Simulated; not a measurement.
## C2H8AlN: nudged elastic band

C2H8AlN, computed with RHF/STO-3G.

One setting was made poor on purpose. It belongs to a series of runs on one base structure; here: band between the two ends. Figures and captions count atoms from 1; the log counts them from 0 in places.

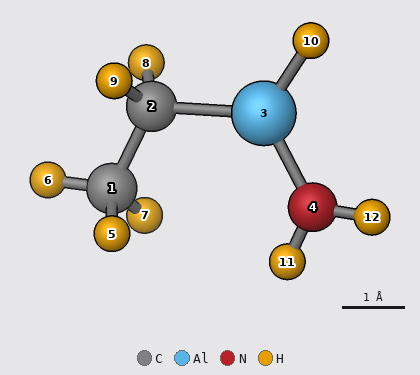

The input geometry (ball-and-stick view, seen at a tilt; atoms are numbered from 1 in the order of the input). Sticks mark near contacts. Bond lengths as drawn: Al–C 1.91 Å, Al–H 1.47 Å, Al–N 1.72 Å, C–C 1.54 Å, C–H 1.09 Å and H–N 1.02 Å.

Input file
```yaml
crystal:
  periodic: [false, false, false]
  atoms:
    - { symbol: C, position_ang: [-1.164738, 1.039832, 0.071651] }
    - { symbol: C, position_ang: [0.170237, 0.785476, 0.805765] }
    - { symbol: Al, position_ang: [1.1705, -0.722808, 0.207176] }
    - { symbol: "N", position_ang: [0.550201, -1.689981, -1.066867] }
    - { symbol: H, position_ang: [-1.840239, 0.19396, 0.17198] }
    - { symbol: H, position_ang: [-1.6799, 1.913843, 0.463539] }
    - { symbol: H, position_ang: [-1.007934, 1.206092, -0.991201] }
    - { symbol: H, position_ang: [0.776203, 1.68345, 0.721545] }
    - { symbol: H, position_ang: [-0.04367, 0.685344, 1.866371] }
    - { symbol: H, position_ang: [2.467198, -1.099005, 0.796501] }
    - { symbol: H, position_ang: [-0.326897, -1.541067, -1.556867] }
    - { symbol: H, position_ang: [1.006037, -2.510335, -1.455593] }
basis:
  gaussian: { orbitals: STO-3G }
hamiltonian:
  xc: hf
neb:
  order_check: false
  images: 7
  f_tol: 0.2
  max_iterations: 60
  final_atoms:
    - { symbol: C, position_ang: [-1.06252462, 1.35049349, 0.06348307] }
    - { symbol: C, position_ang: [-0.00481127, 0.54480825, 0.85431406] }
    - { symbol: Al, position_ang: [1.14939579, -0.49706546, -0.24942395] }
    - { symbol: "N", position_ang: [0.62164001, -2.059677, -0.7234647] }
    - { symbol: H, position_ang: [-1.71041578, 0.69637611, -0.51525795] }
    - { symbol: H, position_ang: [-1.69975135, 1.93383534, 0.72376491] }
    - { symbol: H, position_ang: [-0.59654981, 2.04574352, -0.6309009] }
    - { symbol: H, position_ang: [0.56715024, 1.2469513, 1.4531968] }
    - { symbol: H, position_ang: [-0.53255144, -0.08775303, 1.56177771] }
    - { symbol: H, position_ang: [2.46331926, -0.03184815, -0.72576034] }
    - { symbol: H, position_ang: [1.14108175, -2.70280025, -1.31400254] }
    - { symbol: H, position_ang: [-0.25898479, -2.49426312, -0.46372618] }
  initial_path:
    images:
      - { positions_ang: [[-1.164738, 1.039832, 0.071651], [0.170237, 0.785476, 0.805765], [1.1705, -0.722808, 0.207176], [0.550201, -1.689981, -1.066867], [-1.840239, 0.19396, 0.17198], [-1.6799, 1.913843, 0.463539], [-1.007934, 1.206092, -0.991201], [0.776203, 1.68345, 0.721545], [-0.04367, 0.685344, 1.866371], [2.467198, -1.099005, 0.796501], [-0.326897, -1.541067, -1.556867], [1.006037, -2.510335, -1.455593]] }
      - { positions_ang: [[-1.13940136, 1.0796279, 0.07360434], [0.13103773, 0.75714026, 0.83342326], [1.16088224, -0.68485835, 0.11648282], [0.52871057, -1.79598393, -1.03971378], [-1.82019385, 0.25048296, 0.04734681], [-1.69157663, 1.92248626, 0.51857924], [-0.92339618, 1.3586039, -0.94049859], [0.75466948, 1.6418094, 0.86403146], [-0.13337015, 0.54805291, 1.85452791], [2.53187143, -0.89137718, 0.5221758], [-0.21387606, -1.62273232, -1.65854488], [0.89164078, -2.61845082, -1.15741438]] }
      - { positions_ang: [[-1.11406473, 1.11942379, 0.07555767], [0.09183845, 0.72880452, 0.86108152], [1.15126449, -0.6469087, 0.02578964], [0.50722014, -1.90198686, -1.01256057], [-1.80014869, 0.30700592, -0.07728639], [-1.70325326, 1.93112953, 0.57361947], [-0.83885836, 1.51111581, -0.88979617], [0.73313596, 1.6001688, 1.00651793], [-0.2230703, 0.41076183, 1.84268482], [2.59654486, -0.68374935, 0.24785061], [-0.10085511, -1.70439765, -1.76022276], [0.77724456, -2.72656664, -0.85923577]] }
      - { positions_ang: [[-1.08872809, 1.15921969, 0.07751101], [0.05263918, 0.70046879, 0.88873977], [1.14164673, -0.60895904, -0.06490354], [0.48572971, -2.00798979, -0.98540735], [-1.78010354, 0.36352888, -0.20191958], [-1.71492988, 1.93977279, 0.62865971], [-0.75432054, 1.66362771, -0.83909376], [0.71160244, 1.5585282, 1.14900439], [-0.31277046, 0.27347074, 1.83084173], [2.66121829, -0.47612153, -0.02647459], [0.01216583, -1.78606297, -1.86190064], [0.66284833, -2.83468246, -0.56105715]] }
      - { positions_ang: [[-1.06339146, 1.19901558, 0.07946435], [0.01343991, 0.67213305, 0.91639803], [1.13202897, -0.57100939, -0.15559672], [0.46423928, -2.11399272, -0.95825414], [-1.76005838, 0.42005184, -0.32655278], [-1.72660651, 1.94841606, 0.68369995], [-0.66978272, 1.81613961, -0.78839134], [0.69006892, 1.51688759, 1.29149086], [-0.40247061, 0.13617965, 1.81899864], [2.72589172, -0.26849371, -0.30079978], [0.12518677, -1.8677283, -1.96357852], [0.54845211, -2.94279828, -0.26287854]] }
      - { positions_ang: [[-1.06317475, 1.23688506, 0.07546903], [0.00887711, 0.64030185, 0.90087704], [1.13637068, -0.55252341, -0.17905353], [0.50358946, -2.10041379, -0.89955678], [-1.74764773, 0.48913291, -0.37372907], [-1.71989272, 1.94477088, 0.69371619], [-0.65147449, 1.87354059, -0.74901873], [0.65933925, 1.44940352, 1.33191734], [-0.43499082, 0.08019648, 1.7546934], [2.6602486, -0.20933232, -0.40703992], [0.37916052, -2.07649629, -1.80118452], [0.34659289, -2.83066449, -0.31309045]] }
      - { positions_ang: [[-1.06295804, 1.27475454, 0.07147371], [0.00431432, 0.60847065, 0.88535605], [1.14071238, -0.53403743, -0.20251034], [0.54293965, -2.08683486, -0.84085942], [-1.73523708, 0.55821398, -0.42090536], [-1.71317893, 1.9411257, 0.70373243], [-0.63316627, 1.93094157, -0.70964612], [0.62860958, 1.38191945, 1.37234383], [-0.46751102, 0.02421331, 1.69038817], [2.59460549, -0.15017093, -0.51328006], [0.63313426, -2.28526428, -1.63879053], [0.14473366, -2.7185307, -0.36330236]] }
      - { positions_ang: [[-1.06274133, 1.31262402, 0.06747839], [-0.00024847, 0.57663945, 0.86983506], [1.14505409, -0.51555144, -0.22596715], [0.58228983, -2.07325593, -0.78216206], [-1.72282643, 0.62729504, -0.46808165], [-1.70646514, 1.93748052, 0.71374867], [-0.61485804, 1.98834254, -0.67027351], [0.59787991, 1.31443537, 1.41277031], [-0.50003123, -0.03176986, 1.62608294], [2.52896237, -0.09100954, -0.6195202], [0.88710801, -2.49403226, -1.47639653], [-0.05712556, -2.60639691, -0.41351427]] }
      - { positions_ang: [[-1.06252462, 1.35049349, 0.06348307], [-0.00481127, 0.54480825, 0.85431406], [1.14939579, -0.49706546, -0.24942395], [0.62164001, -2.059677, -0.7234647], [-1.71041578, 0.69637611, -0.51525795], [-1.69975135, 1.93383534, 0.72376491], [-0.59654981, 2.04574352, -0.6309009], [0.56715024, 1.2469513, 1.4531968], [-0.53255144, -0.08775303, 1.56177771], [2.46331926, -0.03184815, -0.72576034], [1.14108175, -2.70280025, -1.31400254], [-0.25898479, -2.49426312, -0.46372618]] }
```

Run as:
```bash
dft run input.yaml --threads 1 --pin off --max-ram 2048MiB --backend cpu --events-out ev --progress --plain --runs-dir out
```

The program's output
```
Engine: dft, x86_64-unknown-linux-gnu
Functional definition: HF
  exchange = exact_x
  correlation = 0
455 factors; integrals over basis functions are off by at most 1.4e-5 eV
mean field evaluation 1: about -10128.6586 eV, gradient 2.0e1 eV
mean field evaluation 2: about -10128.7646 eV, gradient 2.0e1 eV
mean field evaluation 4: about -10130.1621 eV, gradient 1.3e0 eV
mean field evaluation 8: about -10130.1684 eV, gradient 1.6e-5 eV
mean field -10130.16838835 eV, -372.2768217970 hartree, gradient 2.5e-5 eV, S^2 0.000000; 0 other end points of the search recorded, 0 dependent functions left out
the calculation of the forces begins
reference -10130.16838835 eV, -372.2768217970 hartree; 20, 20 occupied and 12, 12 virtual orbitals, 455 factors
455 factors; integrals over basis functions are off by at most 3.0e-5 eV
mean field evaluation 16: about -10130.1601 eV, gradient 1.5e-2 eV
mean field -10130.16011384 eV, -372.2765177145 hartree, gradient 2.5e-5 eV, S^2 0.000000; 0 other end points of the search recorded, 0 dependent functions left out
[... from here on the field's lines of each further geometry are left out, up to the last ...]
NEB iter   1: max|band force component| = 1.799e1 eV/Å  barrier→ = 2.8596 eV  barrier← = 2.8513 eV  Δτ_max = 0.2000 Å  (225 SCF iters)
NEB iter   2: max|band force component| = 3.128e0 eV/Å  barrier→ = 0.7688 eV  barrier← = 0.7606 eV  Δτ_max = 0.1990 Å  (197 SCF iters)
NEB iter   3: max|band force component| = 1.114e0 eV/Å  barrier→ = 0.5610 eV  barrier← = 0.5527 eV  Δτ_max = 0.1855 Å  (184 SCF iters)
NEB iter   4: max|band force component| = 3.549e-1 eV/Å  barrier→ = 0.5152 eV  barrier← = 0.5069 eV  CI = image 4  Δτ_max = 0.1649 Å  (183 SCF iters)
NEB iter   5: max|band force component| = 3.033e-1 eV/Å  barrier→ = 0.5267 eV  barrier← = 0.5184 eV  CI = image 4  Δτ_max = 0.0843 Å  (176 SCF iters)
NEB iter   6: max|band force component| = 3.426e-1 eV/Å  barrier→ = 0.5111 eV  barrier← = 0.5028 eV  CI = image 4  Δτ_max = 0.0423 Å  (154 SCF iters)
NEB iter   7: max|band force component| = 2.438e-1 eV/Å  barrier→ = 0.5012 eV  barrier← = 0.4929 eV  CI = image 4  Δτ_max = 0.0719 Å  (154 SCF iters)
the calculation of the forces begins
reference -10130.15875657 eV, -372.2764678358 hartree; 20, 20 occupied and 12, 12 virtual orbitals, 456 factors
455 factors; integrals over basis functions are off by at most 6.4e-5 eV
mean field evaluation 544: about -10129.5713 eV, gradient 7.4e-5 eV
mean field -10129.67597346 eV, -372.2587258838 hartree, gradient 9.8e-6 eV, S^2 0.000000; 1 other end points of the search recorded, 0 dependent functions left out
the calculation of the forces begins
reference -10129.67597346 eV, -372.2587258838 hartree; 20, 20 occupied and 12, 12 virtual orbitals, 455 factors
NEB iter   8: max|band force component| = 7.569e-2 eV/Å  barrier→ = 0.4924 eV  barrier← = 0.4841 eV  CI = image 4  Δτ_max = 0.0000 Å  (458 SCF iters)
```

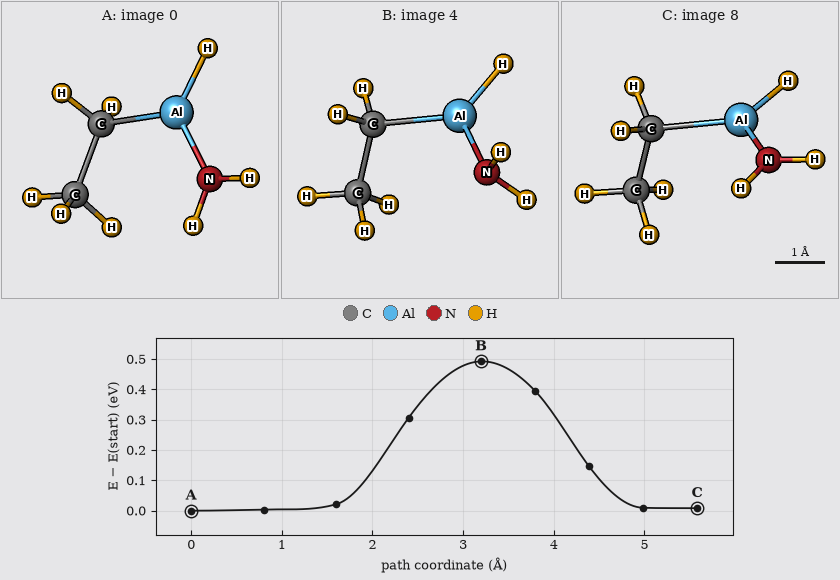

Images of the last band (counted from 0; ball-and-stick, seen at a tilt) above the energy along the path; the line is a cubic interpolation that uses the forces. The highest image is number 4, 0.492 eV above the start and 0.484 eV above the end (the climbing image); the end lies 0.008 eV above the start. The path is 5.58 Å long. The band converged in 8 iterations.

```
Total energy: -10129.67597346 eV, -372.2587258838 hartree
Atom 0 at    -1.109523     1.256640     0.085647 Å, force     0.000184    -0.005087    -0.006700 eV/Å
Atom 1 at     0.077492     0.669238     0.883895 Å, force    -0.003835     0.014726    -0.018947 eV/Å
Atom 2 at     1.118156    -0.585423    -0.101310 Å, force    -0.008376     0.037595     0.046931 eV/Å
Atom 3 at     0.297128    -1.979375    -0.839964 Å, force    -0.046737    -0.010262    -0.073027 eV/Å
Atom 4 at    -1.774933     0.471084    -0.263578 Å, force     0.000338     0.002118     0.002144 eV/Å
Atom 5 at    -1.700733     1.942705     0.687669 Å, force     0.009586    -0.005837     0.003816 eV/Å
Atom 6 at    -0.767997     1.808267    -0.787418 Å, force    -0.002377    -0.002338     0.004912 eV/Å
Atom 7 at     0.688260     1.493086     1.239889 Å, force     0.001967    -0.003477    -0.000992 eV/Å
Atom 8 at    -0.327535     0.194861     1.773404 Å, force     0.004342    -0.009243     0.003591 eV/Å
Atom 9 at     2.574223    -0.402780    -0.256506 Å, force     0.019824    -0.010856     0.003215 eV/Å
Atom 10 at     0.379472    -2.024440    -1.861354 Å, force    -0.012914     0.002044    -0.013374 eV/Å
Atom 11 at     0.622988    -2.899061    -0.526376 Å, force     0.037997    -0.009384     0.048430 eV/Å
Dipole moment:     0.315783    -0.059945    -0.052420 e Å
this run last wrote the band of iteration 8 to [file]
```

The last band as extended XYZ (Å, eV, eV/Å)
```
12
Properties=species:S:1:pos:R:3:forces:R:3 image=0 energy=-10130.16839
C    -1.1647    1.0398    0.0717    0.0005  -0.0010   0.0000
C     0.1702    0.7855    0.8058   -0.0013   0.0003  -0.0004
Al    1.1705   -0.7228    0.2072    0.0001   0.0011  -0.0002
N     0.5502   -1.6900   -1.0669   -0.0002   0.0002  -0.0001
H    -1.8402    0.1940    0.1720    0.0002   0.0008  -0.0002
H    -1.6799    1.9138    0.4635    0.0002  -0.0004   0.0000
H    -1.0079    1.2061   -0.9912   -0.0001   0.0001   0.0009
H     0.7762    1.6834    0.7215    0.0001  -0.0008  -0.0001
H    -0.0437    0.6853    1.8664    0.0007  -0.0001  -0.0004
H     2.4672   -1.0990    0.7965   -0.0020   0.0005  -0.0005
H    -0.3269   -1.5411   -1.5569    0.0034  -0.0003   0.0018
H     1.0060   -2.5103   -1.4556   -0.0016  -0.0005  -0.0010
12
Properties=species:S:1:pos:R:3:forces:R:3 image=1 energy=-10130.16448
C    -1.1210    1.1092    0.0180   -0.0127  -0.0013   0.0013
C     0.1309    0.7382    0.8433    0.0128   0.0012  -0.0019
Al    1.2053   -0.6670    0.1313   -0.0019   0.0016  -0.0039
N     0.5060   -1.7800   -0.9715   -0.0168   0.0017  -0.0106
H    -1.7905    0.2601   -0.0919   -0.0021  -0.0022   0.0015
H    -1.6887    1.9102    0.4861    0.0031  -0.0008  -0.0007
H    -0.8540    1.4442   -0.9813    0.0020  -0.0045  -0.0018
H     0.7290    1.6361    0.9681    0.0032   0.0014   0.0004
H    -0.1966    0.4718    1.8448   -0.0027   0.0001   0.0016
H     2.6196   -0.8519    0.4990    0.0005  -0.0042   0.0047
H    -0.4512   -1.7620   -1.3110    0.0046   0.0039   0.0037
H     0.9883   -2.5640   -1.4010    0.0100   0.0030   0.0058
12
Properties=species:S:1:pos:R:3:forces:R:3 image=2 energy=-10130.14714
C    -1.0969    1.2162    0.0015   -0.0233  -0.0169  -0.0196
C     0.0802    0.6845    0.8488    0.0432   0.0020  -0.0089
Al    1.2037   -0.6212    0.0274   -0.0286   0.0208  -0.0205
N     0.5115   -1.9032   -0.8813    0.0416  -0.0025  -0.0129
H    -1.7578    0.4125   -0.3130    0.0068  -0.0064  -0.0047
H    -1.6992    1.9301    0.5588    0.0029  -0.0019  -0.0064
H    -0.7480    1.7219   -0.8956    0.0124  -0.0159  -0.0043
H     0.6729    1.5367    1.1676   -0.0024  -0.0042  -0.0006
H    -0.3340    0.2650    1.7619   -0.0155   0.0034   0.0117
H     2.6696   -0.6053    0.1705    0.0066  -0.0275   0.0402
H    -0.4583   -1.9974   -1.1666   -0.0503   0.0010   0.0890
H     1.0334   -2.6952   -1.2460    0.0065   0.0480  -0.0628
12
Properties=species:S:1:pos:R:3:forces:R:3 image=3 energy=-10129.86162
C    -1.1144    1.2602    0.0469    0.0118  -0.0452  -0.0465
C     0.0737    0.6804    0.8441    0.0098   0.0206  -0.0608
Al    1.1626   -0.6046   -0.0485    0.0133   0.0210   0.0769
N     0.4410   -2.0002   -0.7985    0.0586  -0.0557   0.0256
H    -1.7829    0.4738   -0.2943   -0.0034   0.0022  -0.0113
H    -1.7020    1.9474    0.6492   -0.0319   0.0339   0.0141
H    -0.7766    1.8080   -0.8293   -0.0054   0.0010  -0.0196
H     0.6789    1.5084    1.1993    0.0056   0.0231  -0.0201
H    -0.3298    0.2137    1.7393   -0.0010  -0.0025  -0.0060
H     2.6309   -0.4973   -0.0149    0.0707  -0.0595   0.1322
H    -0.1450   -1.9595   -1.6269   -0.3293   0.0429   0.0900
H     0.9404   -2.8856   -0.8325    0.2013   0.0182  -0.1744
12
Properties=species:S:1:pos:R:3:forces:R:3 image=4 energy=-10129.67597
C    -1.1095    1.2566    0.0856    0.0002  -0.0051  -0.0067
C     0.0775    0.6692    0.8839   -0.0038   0.0147  -0.0189
Al    1.1182   -0.5854   -0.1013   -0.0084   0.0376   0.0469
N     0.2971   -1.9794   -0.8400   -0.0467  -0.0103  -0.0730
H    -1.7749    0.4711   -0.2636    0.0003   0.0021   0.0021
H    -1.7007    1.9427    0.6877    0.0096  -0.0058   0.0038
H    -0.7680    1.8083   -0.7874   -0.0024  -0.0023   0.0049
H     0.6883    1.4931    1.2399    0.0020  -0.0035  -0.0010
H    -0.3275    0.1949    1.7734    0.0043  -0.0092   0.0036
H     2.5742   -0.4028   -0.2565    0.0198  -0.0109   0.0032
H     0.3795   -2.0244   -1.8614   -0.0129   0.0020  -0.0134
H     0.6230   -2.8991   -0.5264    0.0380  -0.0094   0.0484
12
Properties=species:S:1:pos:R:3:forces:R:3 image=5 energy=-10129.77324
C    -1.0988    1.2491    0.0933   -0.0361  -0.0024  -0.0251
C     0.0699    0.6427    0.9057    0.0209   0.0157   0.0022
Al    1.1238   -0.5533   -0.1379    0.0185   0.0487   0.0118
N     0.3475   -1.9263   -0.9215    0.0244  -0.0066  -0.0554
H    -1.7654    0.4731   -0.2747   -0.0006   0.0053   0.0074
H    -1.6945    1.9372    0.6887    0.0155  -0.0148   0.0216
H    -0.7387    1.8039   -0.7707    0.0065  -0.0084   0.0221
H     0.6748    1.4616    1.2834    0.0013  -0.0326   0.0211
H    -0.3511    0.1549    1.7792   -0.0016  -0.0385   0.0098
H     2.5579   -0.2984   -0.3692   -0.0004   0.0691  -0.0818
H     0.7118   -2.1981   -1.8354    0.1817  -0.0817  -0.0381
H     0.2397   -2.8016   -0.4069   -0.2301   0.0463   0.1044
12
Properties=species:S:1:pos:R:3:forces:R:3 image=6 energy=-10130.02211
C    -1.0900    1.2450    0.0876   -0.0218  -0.0113  -0.0149
C     0.0591    0.6136    0.9097    0.0183  -0.0206   0.0164
Al    1.1564   -0.5275   -0.1542    0.0187   0.0331  -0.0200
N     0.5032   -1.9456   -0.8874    0.1056   0.0037   0.0356
H    -1.7601    0.4834   -0.3031   -0.0063  -0.0004   0.0015
H    -1.6882    1.9307    0.6829    0.0081  -0.0139   0.0267
H    -0.7094    1.8080   -0.7620    0.0031   0.0002   0.0150
H     0.6515    1.4231    1.3254   -0.0014  -0.0261   0.0237
H    -0.3807    0.1003    1.7593    0.0020  -0.0419  -0.0158
H     2.5572   -0.1927   -0.4598    0.0084   0.0945  -0.1027
H     0.9302   -2.3944   -1.6919    0.1569  -0.1411   0.0797
H    -0.1521   -2.5991   -0.4724   -0.2915   0.1238  -0.0452
12
Properties=species:S:1:pos:R:3:forces:R:3 image=7 energy=-10130.15876
C    -1.0936    1.2590    0.0785   -0.0007   0.0003  -0.0075
C     0.0558    0.5949    0.8721   -0.0004  -0.0025   0.0054
Al    1.1957   -0.5006   -0.1945   -0.0015   0.0008  -0.0004
N     0.5665   -1.9761   -0.8045    0.0080   0.0049   0.0031
H    -1.7409    0.5148   -0.3790   -0.0006   0.0011  -0.0029
H    -1.7163    1.8822    0.7158    0.0010  -0.0054   0.0030
H    -0.7129    1.8936   -0.7185   -0.0026   0.0042   0.0019
H     0.6234    1.3822    1.3584    0.0016  -0.0019  -0.0003
H    -0.3902    0.0134    1.6739    0.0040  -0.0018  -0.0023
H     2.5861   -0.1497   -0.5313    0.0013   0.0037  -0.0029
H     1.0706   -2.6286   -1.3978   -0.0003  -0.0081   0.0073
H    -0.3672   -2.3402   -0.6391   -0.0098   0.0047  -0.0046
12
Properties=species:S:1:pos:R:3:forces:R:3 image=8 energy=-10130.16011
C    -1.0625    1.3505    0.0635    0.0051   0.0024   0.0005
C    -0.0048    0.5448    0.8543   -0.0053  -0.0017   0.0014
Al    1.1494   -0.4971   -0.2494   -0.0081   0.0012  -0.0031
N     0.6216   -2.0597   -0.7235    0.0143  -0.0015  -0.0031
H    -1.7104    0.6964   -0.5153    0.0048  -0.0012   0.0014
H    -1.6998    1.9338    0.7238   -0.0011   0.0006   0.0002
H    -0.5966    2.0457   -0.6309    0.0001   0.0003  -0.0002
H     0.5672    1.2470    1.4532   -0.0008   0.0009  -0.0016
H    -0.5326   -0.0878    1.5618   -0.0006  -0.0026   0.0006
H     2.4633   -0.0318   -0.7258   -0.0001  -0.0009  -0.0011
H     1.1411   -2.7028   -1.3140   -0.0054   0.0023   0.0032
H    -0.2590   -2.4943   -0.4637   -0.0030   0.0002   0.0018
```

Results in brief

| quantity | value |
| --- | --- |
| outcome | converged |
| highest image above the start | 0.492 eV |
| highest image above the end | 0.484 eV |
| hardware | 1 thread of Intel Xeon (Sapphire Rapids), 64 GiB of memory available, shared host |
| wall time | 38 s |
| peak memory | 0.097 GiB |

A deliberately poor setting: loose force. Whether the highest image is a saddle point, and of what order, was not checked.
